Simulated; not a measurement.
# Run report: Ta2N, geometry relaxation (part 1 of 2)

System: Ta2N (I4/mcm, 6 atoms in the cell).
Method: DFT PBE, scalar-relativistic, plane waves, PAW, no spin polarisation.

The structure was made by swapping elements on the sites of another compound; it need not be a known phase. It belongs to a series of runs on one base structure; here: Th2Ag type (I4/mcm, No. 140).

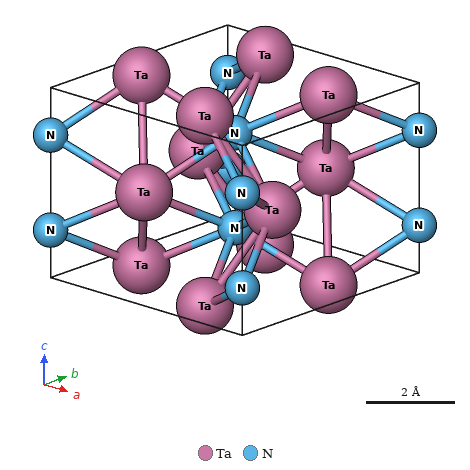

Fig. 1: The structure as given in the input (ball-and-stick view of the cell 2 times as large as that of the calculation, set on its symmetry axes, seen at an oblique angle).

**The input**
```yaml
crystal:
  lattice:
    - [-2.9845328659, 2.9845328659, 2.2976696178]
    - [2.9845328659, -2.9845328659, 2.2976696178]
    - [2.9845328659, 2.9845328659, -2.2976696178]
  atoms:
    - { symbol: Ta, position: [0.1585, 0.6585, 0.817] }
    - { symbol: Ta, position: [0.6585, 0.8415, 0.5] }
    - { symbol: Ta, position: [0.8415, 0.3415, 0.183] }
    - { symbol: Ta, position: [0.3415, 0.1585, 0.5] }
    - { symbol: "N", position: [0.75, 0.75, 0.0] }
    - { symbol: "N", position: [0.25, 0.25, 0.0] }
basis:
  ecutwfc: 420
kpoints:
  mp_grid: { grid: [6, 6, 6] }
hamiltonian:
  xc: pbe
scf:
  occupations: { method: gaussian, width: 0.1 }
  lower_state_search: "off"
output:
  forces: true
  stress: true
  eigenvalues: true
relax:
  adjacent_minimum: "off"
  f_tol: 0.04
  max_steps: 70
  cell: { stress_tol: 0.4 }
```

Run as:
```bash
dft run input.yaml --threads 1 --pin off --max-ram 2560MiB --backend cpu --events-out ev --progress --plain --runs-dir out
```

**Output**
```
Engine: dft, x86_64-unknown-linux-gnu
Pseudopotentials: kind: paw
Pseudopotential: Ta, paw, valence charge 13, recommended cutoff 420 eV (normal), Ta.paw
Pseudopotential: N, paw, valence charge 5, recommended cutoff 420 eV (normal), N.paw
Functional definition: PBE
  parameter kappa = 0.804
  parameter beta = 0.06672455060314922
  exchange = pbe_x(kappa = kappa, mu = beta*pi^2/3)
  correlation = pbe_c(beta = beta)
Crystal: 6 atoms, lattice volume = 81.865 Å³
Basis set: ecut = 420 eV, 1571 PW (Γ), exchange–correlation on 72×72×72 points (8 copies of the dense FFT grid, shifted against one another)
Bands: 38, of which v1, the nominal top of the filled ones, is band 31 counted from 1 (30 counted from 0)
Symmetry: 16 space group operations
Space group: I4/mcm (ITA 140), of the structure as read, at distance tolerance 4.3e-5 Å
k-points: 30 of 216
Non-local potential: Ta, projectors of the file, l = 0: 3, l = 1: 2, l = 2: 2, l = 3: 1
Non-local potential: N, projectors of the file, l = 0: 2, l = 1: 2, l = 2: 1
PAW form: soft (Blöchl's): semilocal exchange-correlation on the pseudo side does not see the compensation charge
PAW one-centre angular grid: Ta, 590 points (default); XC on 64 Gauss nodes
PAW one-centre angular grid: N, 110 points (default); XC on 64 Gauss nodes
Initial density: superposition of atomic densities (neutral atoms: chi_scale 0, normalization atom), corrected by the library's trained network
Initial wavefunctions: pseudopotential atomic-orbital guess
Functional: x = pbe(κ = 0.804, μ = 0.2195149727645171), c = pbe(β = 0.06672455060314922)
SCF iter   1: F=—  HF=-40495.382101 eV  |F-HF|=—  |Δ(HF+E_count)|=         —  Δρ=1.16e-2  dr2=7.81e-2  ethr=1.77e-3  ⟨swp⟩=4.3  Hψ=4430  notcnv=0
preconditioner: auto → Kerker (q_TF=auto, 2.605 Å⁻¹)  [metal: Δε(μ)=0.043 eV  Ē_g=6.697 eV  σ=0.100 eV  W_gap=0.24  n_scr=16 (ndim 8)  ℏωp=22.5 eV  f_vac=0.000  D(μ)=3.17/eV (n_scr^D=16)]
SCF iter   2: F=—  HF=-40495.364431 eV  |F-HF|=—  |Δ(HF+E_count)|=   1.77e-2  Δρ=6.52e-3  dr2=2.75e-2  ethr=1.26e-4  ⟨swp⟩=1.0  Hψ=1380  notcnv=0  defer=1
SCF iter   3: F=—  HF=-40495.355858 eV  |F-HF|=—  |Δ(HF+E_count)|=   8.57e-3  Δρ=7.64e-4  dr2=3.64e-4  ethr=4.44e-5  ⟨swp⟩=2.8  Hψ=1935  notcnv=0  defer=1
SCF iter   4: F=—  HF=-40495.355805 eV  |F-HF|=—  |Δ(HF+E_count)|=   5.31e-5  Δρ=1.10e-4  dr2=1.19e-5  ethr=5.87e-7  ⟨swp⟩=2.3  Hψ=1644  notcnv=0  defer=1
SCF iter   5: F=—  HF=-40495.355801 eV  |F-HF|=—  |Δ(HF+E_count)|=   4.25e-6  Δρ=3.04e-5  dr2=5.87e-7  ethr=1.93e-8  ⟨swp⟩=2.1  Hψ=1382  notcnv=0  defer=1
SCF iter   6: F=-40495.355801 eV  HF=-40495.355801 eV  |F-HF|=2.26e-8  |Δ(HF+E_count)|=   1.05e-7  Δρ=5.69e-6  dr2=3.68e-8  ethr=1.61e-10  ⟨swp⟩=9.6  Hψ=4777  notcnv=0
SCF 1 converged in 6 iterations: F = -40495.355801 eV  dr2 = 3.68e-8
  greatest PAW one-centre occupation: 0.999 electrons in one spin orbital (limit 2), on the Ta atom at site 3 (counted from 0), in its partial waves of l = 0
relax step   1: F+E_penalty+E_count = -40495.35580096 eV  Δ(F+E_penalty+E_count) = +0.000e0 eV  max|allowed force component| = 1.428e0 eV/Å  Δτ_max = 0.0000 Å  P = -3.942 GPa  Ω = 81.865 Å³  (6 SCF iters, dr2 threshold 1.00e-7 eV, accepted)
Crystal: 6 atoms, lattice volume = 80.557 Å³
Basis set: ecut = 420 eV, 1553 PW (Γ), exchange–correlation on 72×72×72 points (8 copies of the dense FFT grid, shifted against one another)
Initial density: handed on by an earlier stage of this run
Initial wavefunctions: those handed on with the density
iter 1 solved again at ethr=1.41e-3 eV; its pass at ethr=3.10e-3 eV (dr2=8.74e-1 eV) is discarded
SCF iter   1: F=—  HF=-40497.253235 eV  |F-HF|=—  |Δ(HF+E_count)|=         —  Δρ=2.86e-2  dr2=8.71e-1  ethr=1.41e-3  ⟨swp⟩=1.1  Hψ=6937  notcnv=0
preconditioner: auto → Kerker (q_TF=auto, 2.612 Å⁻¹)  [metal: Δε(μ)=0.010 eV  Ē_g=7.058 eV  σ=0.100 eV  W_gap=0.06  n_scr=18 (ndim 8)  ℏωp=22.7 eV  f_vac=0.000  D(μ)=4.46/eV (n_scr^D=46)]
SCF iter   2: F=—  HF=-40497.129467 eV  |F-HF|=—  |Δ(HF+E_count)|=   1.24e-1  Δρ=1.25e-2  dr2=1.00e-1  ethr=1.40e-3  ⟨swp⟩=2.4  Hψ=1778  notcnv=0
SCF iter   3: F=—  HF=-40497.110209 eV  |F-HF|=—  |Δ(HF+E_count)|=   1.93e-2  Δρ=6.67e-3  dr2=3.65e-2  ethr=1.62e-4  ⟨swp⟩=1.2  Hψ=1385  notcnv=0  defer=1
SCF iter   4: F=—  HF=-40497.100542 eV  |F-HF|=—  |Δ(HF+E_count)|=   9.67e-3  Δρ=3.07e-3  dr2=7.53e-3  ethr=5.88e-5  ⟨swp⟩=1.6  Hψ=1140  notcnv=0  defer=1
SCF iter   5: F=—  HF=-40497.098077 eV  |F-HF|=—  |Δ(HF+E_count)|=   2.46e-3  Δρ=6.47e-4  dr2=3.70e-4  ethr=1.21e-5  ⟨swp⟩=2.1  Hψ=1430  notcnv=0  defer=2
SCF iter   6: F=—  HF=-40497.097945 eV  |F-HF|=—  |Δ(HF+E_count)|=   1.33e-4  Δρ=6.38e-5  dr2=3.36e-6  ethr=5.96e-7  ⟨swp⟩=2.0  Hψ=1481  notcnv=0  defer=2
SCF iter   7: F=-40497.097944 eV  HF=-40497.097944 eV  |F-HF|=1.26e-8  |Δ(HF+E_count)|=   6.19e-7  Δρ=7.01e-6  dr2=2.87e-8  ethr=9.68e-10  ⟨swp⟩=10.8  Hψ=5774  notcnv=0
SCF 2 converged in 7 iterations: F = -40497.097944 eV  dr2 = 2.87e-8
  greatest PAW one-centre occupation: 0.999 electrons in one spin orbital (limit 2), on the Ta atom at site 2 (counted from 0), in its partial waves of l = 0
relax step   2: F+E_penalty+E_count = -40497.09794416 eV  Δ(F+E_penalty+E_count) = -1.742e0 eV  max|allowed force component| = 4.488e-1 eV/Å  Δτ_max = 0.0930 Å  P = -5.511 GPa  Ω = 80.557 Å³  energy of the carried Pulay correction = +2.169e-3 eV  (7 SCF iters, dr2 threshold 6.00e-7 eV, accepted)
Crystal: 6 atoms, lattice volume = 76.144 Å³
Basis set: ecut = 420 eV, 1497 PW (Γ), exchange–correlation on 72×72×72 points (8 copies of the dense FFT grid, shifted against one another)
iter 1 solved again at ethr=3.84e-4 eV; its pass at ethr=3.10e-3 eV (dr2=2.38e-1 eV) is discarded
SCF iter   1: F=—  HF=-40498.441378 eV  |F-HF|=—  |Δ(HF+E_count)|=         —  Δρ=1.91e-2  dr2=2.37e-1  ethr=3.84e-4  ⟨swp⟩=1.0  Hψ=6852  notcnv=0
preconditioner: auto → Kerker (q_TF=auto, 2.636 Å⁻¹)  [metal: Δε(μ)=0.062 eV  Ē_g=7.514 eV  σ=0.100 eV  W_gap=0.34  n_scr=18 (ndim 8)  ℏωp=23.3 eV  f_vac=0.000  D(μ)=2.28/eV (n_scr^D=16)]
SCF iter   2: F=—  HF=-40498.395438 eV  |F-HF|=—  |Δ(HF+E_count)|=   4.59e-2  Δρ=1.01e-2  dr2=6.30e-2  ethr=3.82e-4  ⟨swp⟩=2.1  Hψ=1642  notcnv=0
SCF iter   3: F=—  HF=-40498.378494 eV  |F-HF|=—  |Δ(HF+E_count)|=   1.69e-2  Δρ=3.75e-3  dr2=1.19e-2  ethr=1.02e-4  ⟨swp⟩=2.4  Hψ=1569  notcnv=0
SCF iter   4: F=—  HF=-40498.375441 eV  |F-HF|=—  |Δ(HF+E_count)|=   3.05e-3  Δρ=6.57e-4  dr2=2.13e-4  ethr=1.92e-5  ⟨swp⟩=2.0  Hψ=1560  notcnv=0
SCF iter   5: F=—  HF=-40498.375430 eV  |F-HF|=—  |Δ(HF+E_count)|=   1.14e-5  Δρ=8.09e-5  dr2=6.36e-6  ethr=3.44e-7  ⟨swp⟩=2.3  Hψ=1748  notcnv=0
SCF iter   6: F=-40498.375429 eV  HF=-40498.375430 eV  |F-HF|=1.27e-7  |Δ(HF+E_count)|=   2.31e-7  Δρ=2.07e-5  dr2=2.86e-7  ethr=9.68e-10  ⟨swp⟩=8.6  Hψ=5350  notcnv=0
the search or the solves at the SCF's close seem to have found levels that the self-consistency loop had missed (the run counts 1). By its estimate they hold under 1e-12 electrons; where the run keeps them, the occupations were computed again with them
SCF 3 converged in 6 iterations: F = -40498.375429 eV  dr2 = 2.86e-7
relax step   3: F+E_penalty+E_count = -40498.37542940 eV  Δ(F+E_penalty+E_count) = -1.277e0 eV  max|allowed force component| = 4.667e-1 eV/Å  Δτ_max = 0.0486 Å  P = +5.226 GPa  Ω = 76.144 Å³  energy of the carried Pulay correction = +9.751e-3 eV  (6 SCF iters, dr2 threshold 6.00e-7 eV, accepted)
Crystal: 6 atoms, lattice volume = 77.742 Å³
Basis set: ecut = 420 eV, 1513 PW (Γ), exchange–correlation on 72×72×72 points (8 copies of the dense FFT grid, shifted against one another)
iter 1 solved again at ethr=8.70e-5 eV; its pass at ethr=3.10e-3 eV (dr2=5.40e-2 eV) is discarded
SCF iter   1: F=—  HF=-40498.575833 eV  |F-HF|=—  |Δ(HF+E_count)|=         —  Δρ=9.13e-3  dr2=5.45e-2  ethr=8.70e-5  ⟨swp⟩=1.1  Hψ=6755  notcnv=0
preconditioner: auto → Kerker (q_TF=auto, 2.627 Å⁻¹)  [metal: Δε(μ)=0.080 eV  Ē_g=7.468 eV  σ=0.100 eV  W_gap=0.42  n_scr=18 (ndim 8)  ℏωp=23.1 eV  f_vac=0.000  D(μ)=2.55/eV (n_scr^D=18)]
SCF iter   2: F=—  HF=-40498.566086 eV  |F-HF|=—  |Δ(HF+E_count)|=   9.75e-3  Δρ=5.43e-3  dr2=2.14e-2  ethr=8.70e-5  ⟨swp⟩=1.0  Hψ=1140  notcnv=0
SCF iter   3: F=—  HF=-40498.559514 eV  |F-HF|=—  |Δ(HF+E_count)|=   6.57e-3  Δρ=6.19e-4  dr2=2.78e-4  ethr=3.45e-5  ⟨swp⟩=2.3  Hψ=1596  notcnv=0
SCF iter   4: F=—  HF=-40498.559464 eV  |F-HF|=—  |Δ(HF+E_count)|=   5.08e-5  Δρ=1.79e-4  dr2=1.87e-5  ethr=4.48e-7  ⟨swp⟩=2.0  Hψ=1570  notcnv=0
SCF iter   5: F=—  HF=-40498.559462 eV  |F-HF|=—  |Δ(HF+E_count)|=   1.73e-6  Δρ=9.04e-5  dr2=8.29e-6  ethr=3.02e-8  ⟨swp⟩=2.0  Hψ=1574  notcnv=0
SCF iter   6: F=—  HF=-40498.559460 eV  |F-HF|=—  |Δ(HF+E_count)|=   1.40e-6  Δρ=2.65e-5  dr2=7.97e-7  ethr=1.34e-8  ⟨swp⟩=2.0  Hψ=1451  notcnv=0
SCF iter   7: F=-40498.559460 eV  HF=-40498.559460 eV  |F-HF|=2.03e-8  |Δ(HF+E_count)|=   1.42e-7  Δρ=4.89e-6  dr2=2.60e-8  ethr=9.68e-10  ⟨swp⟩=5.7  Hψ=4283  notcnv=0
SCF 4 converged in 7 iterations: F = -40498.559460 eV  dr2 = 2.60e-8
relax step   4: F+E_penalty+E_count = -40498.55946023 eV  Δ(F+E_penalty+E_count) = -1.840e-1 eV  max|allowed force component| = 1.127e-1 eV/Å  Δτ_max = 0.0396 Å  P = -0.276 GPa  Ω = 77.742 Å³  energy of the carried Pulay correction = +6.958e-3 eV  (7 SCF iters, dr2 threshold 6.00e-7 eV, accepted)
Crystal: 6 atoms, lattice volume = 77.683 Å³
Basis set: ecut = 420 eV, 1529 PW (Γ), exchange–correlation on 72×72×72 points (8 copies of the dense FFT grid, shifted against one another)
iter 1 solved again at ethr=6.62e-6 eV; its pass at ethr=3.10e-3 eV (dr2=4.10e-3 eV) is discarded
SCF iter   1: F=—  HF=-40498.577586 eV  |F-HF|=—  |Δ(HF+E_count)|=         —  Δρ=2.17e-3  dr2=4.09e-3  ethr=6.62e-6  ⟨swp⟩=2.0  Hψ=6141  notcnv=0
preconditioner: auto → Kerker (q_TF=auto, 2.628 Å⁻¹)  [metal: Δε(μ)=0.050 eV  Ē_g=7.454 eV  σ=0.100 eV  W_gap=0.26  n_scr=18 (ndim 8)  ℏωp=23.1 eV  f_vac=0.000  D(μ)=2.27/eV (n_scr^D=12)]
SCF iter   2: F=—  HF=-40498.576698 eV  |F-HF|=—  |Δ(HF+E_count)|=   8.88e-4  Δρ=1.23e-3  dr2=1.35e-3  ethr=6.60e-6  ⟨swp⟩=1.2  Hψ=1149  notcnv=0
SCF iter   3: F=—  HF=-40498.576249 eV  |F-HF|=—  |Δ(HF+E_count)|=   4.48e-4  Δρ=4.67e-4  dr2=1.92e-4  ethr=2.17e-6  ⟨swp⟩=2.0  Hψ=1507  notcnv=0
SCF iter   4: F=—  HF=-40498.576203 eV  |F-HF|=—  |Δ(HF+E_count)|=   4.67e-5  Δρ=9.15e-5  dr2=3.07e-6  ethr=3.09e-7  ⟨swp⟩=2.0  Hψ=1564  notcnv=0
SCF iter   5: F=-40498.576203 eV  HF=-40498.576203 eV  |F-HF|=6.71e-8  |Δ(HF+E_count)|=   1.52e-7  Δρ=1.19e-5  dr2=1.05e-7  ethr=9.68e-10  ⟨swp⟩=7.1  Hψ=4908  notcnv=0
SCF 5 converged in 5 iterations: F = -40498.576203 eV  dr2 = 1.05e-7
relax step   5: F+E_penalty+E_count = -40498.57620272 eV  Δ(F+E_penalty+E_count) = -1.674e-2 eV  max|allowed force component| = 7.353e-2 eV/Å  Δτ_max = 0.0022 Å  P = -0.136 GPa  Ω = 77.683 Å³  energy of the carried Pulay correction = +7.059e-3 eV  (5 SCF iters, dr2 threshold 6.00e-7 eV, accepted)
Crystal: 6 atoms, lattice volume = 77.668 Å³
iter 1 solved again at ethr=1.15e-6 eV; its pass at ethr=3.10e-3 eV (dr2=7.11e-4 eV) is discarded
SCF iter   1: F=—  HF=-40498.578139 eV  |F-HF|=—  |Δ(HF+E_count)|=         —  Δρ=9.81e-4  dr2=7.60e-4  ethr=1.15e-6  ⟨swp⟩=2.0  Hψ=5427  notcnv=0
preconditioner: auto → Kerker (q_TF=auto, 2.628 Å⁻¹)  [metal: Δε(μ)=0.034 eV  Ē_g=7.456 eV  σ=0.100 eV  W_gap=0.19  n_scr=18 (ndim 8)  ℏωp=23.1 eV  f_vac=0.000  D(μ)=2.25/eV (n_scr^D=12)]
SCF iter   2: F=—  HF=-40498.578004 eV  |F-HF|=—  |Δ(HF+E_count)|=   1.35e-4  Δρ=5.44e-4  dr2=2.29e-4  ethr=1.15e-6  ⟨swp⟩=2.0  Hψ=1320  notcnv=0
SCF iter   3: F=—  HF=-40498.577944 eV  |F-HF|=—  |Δ(HF+E_count)|=   5.94e-5  Δρ=2.25e-4  dr2=5.38e-5  ethr=3.69e-7  ⟨swp⟩=2.0  Hψ=1548  notcnv=0
SCF iter   4: F=—  HF=-40498.577933 eV  |F-HF|=—  |Δ(HF+E_count)|=   1.19e-5  Δρ=4.13e-5  dr2=1.26e-6  ethr=8.67e-8  ⟨swp⟩=2.0  Hψ=1582  notcnv=0
SCF iter   5: F=-40498.577932 eV  HF=-40498.577932 eV  |F-HF|=1.72e-8  |Δ(HF+E_count)|=   2.67e-7  Δρ=8.33e-6  dr2=4.07e-8  ethr=9.68e-10  ⟨swp⟩=6.4  Hψ=4422  notcnv=0
SCF 6 converged in 5 iterations: F = -40498.577932 eV  dr2 = 4.07e-8
relax step   6: F+E_penalty+E_count = -40498.57793225 eV  Δ(F+E_penalty+E_count) = -1.730e-3 eV  max|allowed force component| = 8.228e-3 eV/Å  Δτ_max = 0.0059 Å  P = -0.034 GPa  Ω = 77.668 Å³  energy of the carried Pulay correction = +7.085e-3 eV  (5 SCF iters, dr2 threshold 6.00e-7 eV, accepted)
Basis set: ecut = 420 eV, 1529 PW (Γ), exchange–correlation on 64×64×64 points (8 copies of the dense FFT grid, shifted against one another)
Initial wavefunctions: pseudopotential atomic-orbital guess (no wavefunctions were taken with the density)
iter 1 solved again at ethr=1.85e-7 eV; its pass at ethr=3.10e-3 eV (dr2=1.15e-4 eV) is discarded
SCF iter   1: F=—  HF=-40498.609309 eV  |F-HF|=—  |Δ(HF+E_count)|=         —  Δρ=1.09e-3  dr2=1.27e-4  ethr=1.85e-7  ⟨swp⟩=3.0  Hψ=7109  notcnv=0
preconditioner: auto → Kerker (q_TF=auto, 2.628 Å⁻¹)  [metal: Δε(μ)=0.037 eV  Ē_g=7.455 eV  σ=0.100 eV  W_gap=0.20  n_scr=18 (ndim 8)  ℏωp=23.1 eV  f_vac=0.000  D(μ)=2.26/eV (n_scr^D=12)]
SCF iter   2: F=—  HF=-40498.609613 eV  |F-HF|=—  |Δ(HF+E_count)|=   3.04e-4  Δρ=5.64e-4  dr2=2.71e-5  ethr=1.85e-7  ⟨swp⟩=2.0  Hψ=1546  notcnv=0
SCF iter   3: F=—  HF=-40498.609714 eV  |F-HF|=—  |Δ(HF+E_count)|=   1.02e-4  Δρ=1.67e-4  dr2=2.48e-6  ethr=4.37e-8  ⟨swp⟩=2.0  Hψ=1535  notcnv=0
SCF iter   4: F=—  HF=-40498.609724 eV  |F-HF|=—  |Δ(HF+E_count)|=   1.00e-5  Δρ=9.82e-6  dr2=2.57e-8  ethr=4.01e-9  ⟨swp⟩=2.0  Hψ=1569  notcnv=0
SCF iter   5: F=-40498.609724 eV  HF=-40498.609724 eV  |F-HF|=6.98e-10  |Δ(HF+E_count)|=   4.59e-8  Δρ=1.06e-6  dr2=1.26e-9  ethr=6.19e-12  ⟨swp⟩=5.6  Hψ=3936  notcnv=0
SCF 7 converged in 5 iterations: F = -40498.609724 eV  dr2 = 1.26e-9
relax step   7: F+E_penalty+E_count = -40498.60972430 eV  Δ(F+E_penalty+E_count) = -3.179e-2 eV  max|allowed force component| = 8.428e-3 eV/Å  Δτ_max = 0.0000 Å  P = +0.311 GPa  Ω = 77.668 Å³  stress off target by 1.09e0 GPa  SCF on the basis re-selected at this cell (its energy is not comparable with the rows above)  (5 SCF iters)
basis re-selected at this cell: Δ(F+E_penalty+E_count) = -3.179e-2 eV, ΔP = +0.345 GPa vs the last step (what re-selecting the basis moved, of the pressure what is left beyond the Pulay correction that the steps carried, after the strain that the cell walked since its last selection, with what the two solves' SCF thresholds leave and, on support functions, any second-order correction that the steps lacked; it is no measure of the basis error at this ecutwfc). The dense FFT grid was sized anew with the basis: this SCF ran on 32×32×32 points, the steps before it on 36×36×36, so part of this shift can come from that change (see relax.cell in the input reference). This SCF's stress stands 1.09e0 GPa from its target on what of the cell is left free (relax.cell.stress_tol is 4.00e-1 GPa) and its largest allowed force component is 8.43e-3 eV/Å (relax.f_tol is 4.00e-2 eV/Å): not within both, so this SCF does not close the relaxation
Crystal: 6 atoms, lattice volume = 77.771 Å³
iter 1 solved again at ethr=1.28e-7 eV; its pass at ethr=3.10e-3 eV (dr2=7.92e-5 eV) is discarded
SCF iter   1: F=—  HF=-40498.610157 eV  |F-HF|=—  |Δ(HF+E_count)|=         —  Δρ=4.13e-4  dr2=1.17e-4  ethr=1.28e-7  ⟨swp⟩=3.0  Hψ=5733  notcnv=0
preconditioner: auto → Kerker (q_TF=auto, 2.627 Å⁻¹)  [metal: Δε(μ)=0.032 eV  Ē_g=7.451 eV  σ=0.100 eV  W_gap=0.17  n_scr=18 (ndim 8)  ℏωp=23.1 eV  f_vac=0.000  D(μ)=2.24/eV (n_scr^D=12)]
SCF iter   2: F=—  HF=-40498.610122 eV  |F-HF|=—  |Δ(HF+E_count)|=   3.49e-5  Δρ=2.42e-4  dr2=4.41e-5  ethr=1.28e-7  ⟨swp⟩=1.3  Hψ=1151  notcnv=0
SCF iter   3: F=—  HF=-40498.610108 eV  |F-HF|=—  |Δ(HF+E_count)|=   1.41e-5  Δρ=5.41e-5  dr2=1.99e-6  ethr=7.12e-8  ⟨swp⟩=2.0  Hψ=1481  notcnv=0
SCF iter   4: F=-40498.610107 eV  HF=-40498.610108 eV  |F-HF|=1.21e-7  |Δ(HF+E_count)|=   4.80e-7  Δρ=1.89e-5  dr2=2.65e-7  ethr=9.68e-10  ⟨swp⟩=6.6  Hψ=4459  notcnv=0
SCF 8 converged in 4 iterations: F = -40498.610107 eV  dr2 = 2.65e-7
relax step   8: F+E_penalty+E_count = -40498.61010749 eV  Δ(F+E_penalty+E_count) = -3.832e-4 eV  max|allowed force component| = 4.443e-3 eV/Å  Δτ_max = 0.0015 Å  P = -0.007 GPa  Ω = 77.771 Å³  energy of the carried Pulay correction = -2.037e-4 eV  (4 SCF iters, dr2 threshold 6.00e-7 eV, accepted)
iter 1 solved again at ethr=1.32e-8 eV; its pass at ethr=3.10e-3 eV (dr2=8.16e-6 eV) is discarded
SCF iter   1: F=—  HF=-40498.610311 eV  |F-HF|=—  |Δ(HF+E_count)|=         —  Δρ=1.18e-4  dr2=4.96e-7  ethr=1.32e-8  ⟨swp⟩=4.0  Hψ=8056  notcnv=0
preconditioner: auto → Kerker (q_TF=auto, 2.627 Å⁻¹)  [metal: Δε(μ)=0.032 eV  Ē_g=7.451 eV  σ=0.100 eV  W_gap=0.18  n_scr=18 (ndim 8)  ℏωp=23.1 eV  f_vac=0.000  D(μ)=2.23/eV (n_scr^D=12)]
SCF iter   2: F=—  HF=-40498.610313 eV  |F-HF|=—  |Δ(HF+E_count)|=   1.31e-6  Δρ=6.02e-5  dr2=1.70e-7  ethr=8.01e-10  ⟨swp⟩=1.1  Hψ=1144  notcnv=0
SCF iter   3: F=—  HF=-40498.610318 eV  |F-HF|=—  |Δ(HF+E_count)|=   5.25e-6  Δρ=4.95e-6  dr2=3.18e-8  ethr=2.74e-10  ⟨swp⟩=2.2  Hψ=1453  notcnv=0
SCF iter   4: F=—  HF=-40498.610318 eV  |F-HF|=—  |Δ(HF+E_count)|=   3.31e-8  Δρ=4.55e-6  dr2=3.87e-9  ethr=5.14e-11  ⟨swp⟩=2.0  Hψ=1540  notcnv=0
SCF iter   5: F=-40498.610318 eV  HF=-40498.610318 eV  |F-HF|=3.64e-11  |Δ(HF+E_count)|=   2.67e-8  Δρ=3.31e-7  dr2=8.57e-11  ethr=6.19e-12  ⟨swp⟩=4.9  Hψ=3816  notcnv=0
SCF 9 converged in 5 iterations: F = -40498.610318 eV  dr2 = 8.57e-11
relax step   9: F+E_penalty+E_count = -40498.61031779 eV  Δ(F+E_penalty+E_count) = -2.103e-4 eV  max|allowed force component| = 4.570e-3 eV/Å  Δτ_max = 0.0000 Å  P = -0.003 GPa  Ω = 77.771 Å³  stress off target by 3.93e-2 GPa  SCF on the basis re-selected at this cell (its energy is not comparable with the rows above)  (5 SCF iters)
```

Cost: the PBE cell relaxation behind this (6 atoms in its input) took 27 s (wall time) on one thread of Intel Xeon 6975P-C (Granite Rapids), with a peak memory of 0.46 GiB. The host was shared, and the program was a development build.
